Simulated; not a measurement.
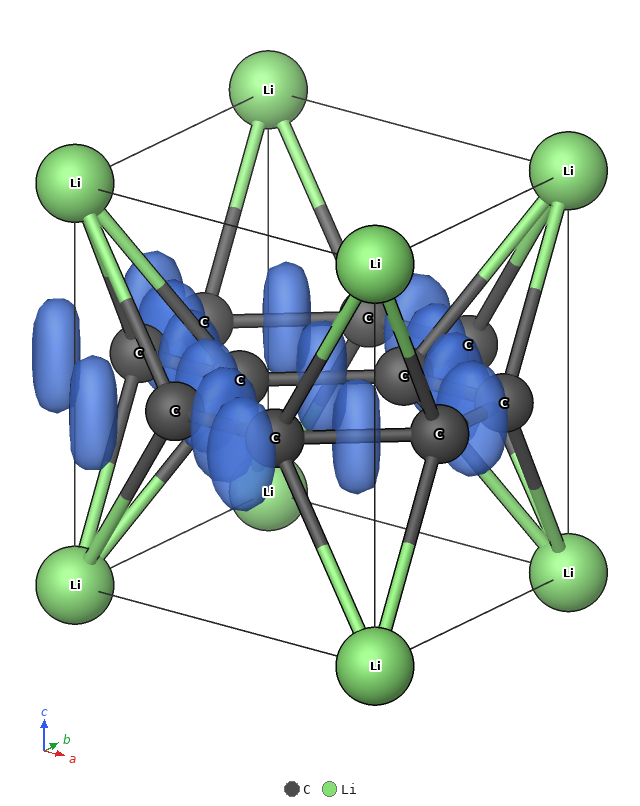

Figure 1: LiC6. Isosurface of the electron localisation function at 0.85 (blue), seen slightly off an axis. Only the valence region is drawn (cores and ρ < 0.01 e/Å³ removed). Sticks mark near contacts.

Space group P6/mmm; a generated structure, not necessarily the stable one; computed without spin polarisation.

The calculation used an electronic-structure code, DFT PBEsol+D3(BJ), scalar-relativistic, plane waves, PAW.

**Identify the bonds, lone pairs and shells in this picture.**

The surface consists of nine regions between bonded C–C atoms, counted in one cell of 7 atoms. Any copies at cell faces, edges or corners count once. Along the contacts the grid gives the following. C–C (1.43 Å): the ELF peaks at about 0.95 between the atoms. Li–C (2.28 Å): the ELF peaks at about 0.65 in the valence shell of C, 0.7 Å from its nucleus, and is about 0.40 at the midpoint.

**Does the calculation give a band gap?**

It is gapless in this calculation (a metal or semimetal).

The PBEsol+D3(BJ) cell relaxation behind this (7 atoms in its input) took 76 s of wall time on 2 threads of Intel Xeon Platinum 8259CL (Skylake/Cascade Lake), with a peak memory of 0.7 GiB. The host was shared with other jobs. The program was a development build.
